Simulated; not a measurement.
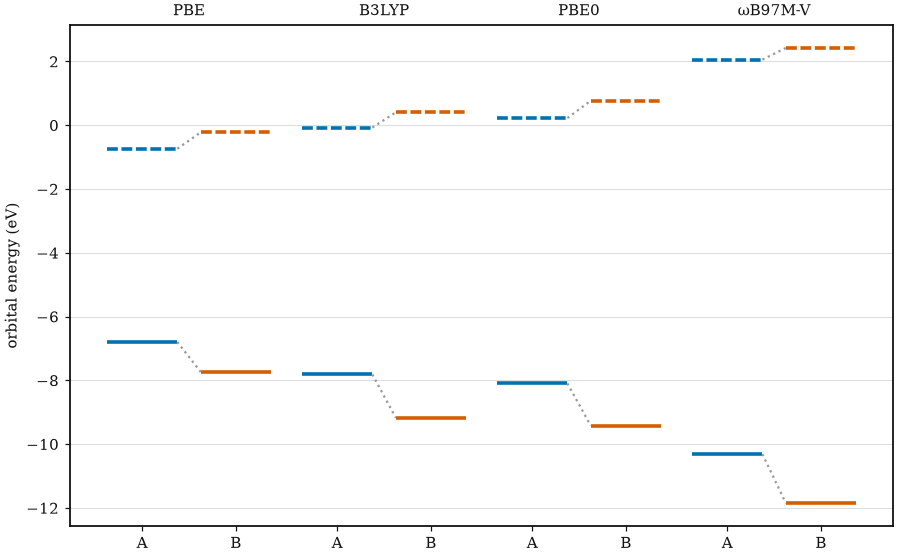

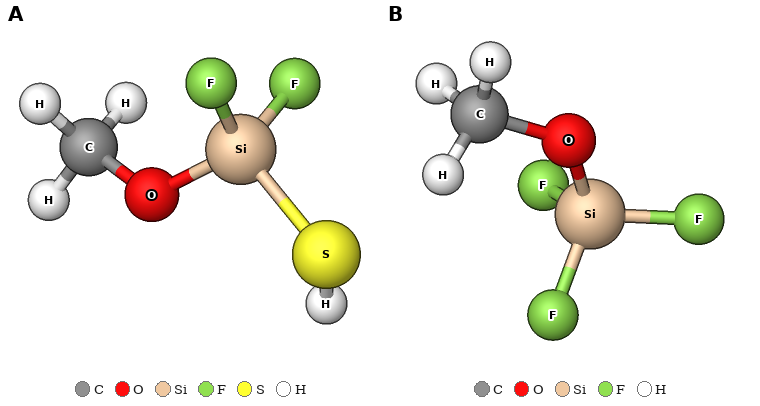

One change: A, CH₄F₂OSSi (SMILES CO[Si](F)(F)S), becomes B, CH₃F₃OSi (SMILES CO[Si](F)(F)F). SH on Si is replaced by F. HOMO (solid) and LUMO (dashed) computed in def2-TZVPP at PBE0-D4/def2-TZVP geometries, both minima by their frequencies, gas phase. Empty levels above zero depend strongly on the basis.

### What does the change do to HOMO and LUMO?

PBE: the HOMO falls by 0.94 eV, the LUMO rises by 0.51 eV, and the separation goes from 6.06 to 7.52 eV. B3LYP: the HOMO falls by 1.36 eV, the LUMO rises by 0.48 eV, and the separation goes from 7.74 to 9.58 eV. PBE0: the HOMO falls by 1.33 eV, the LUMO rises by 0.54 eV, and the separation goes from 8.32 to 10.19 eV. ωB97M-V: the HOMO falls by 1.54 eV, the LUMO rises by 0.37 eV, and the separation goes from 12.37 to 14.27 eV.

### Do the functionals agree on the effect?

They agree on the direction for both levels; the HOMO shift lies between −1.54 and −0.94 eV and the LUMO shift between 0.37 and 0.54 eV, while the separations themselves differ by up to 6.8 eV between functionals.

Caveats: one conformer of each flexible molecule.
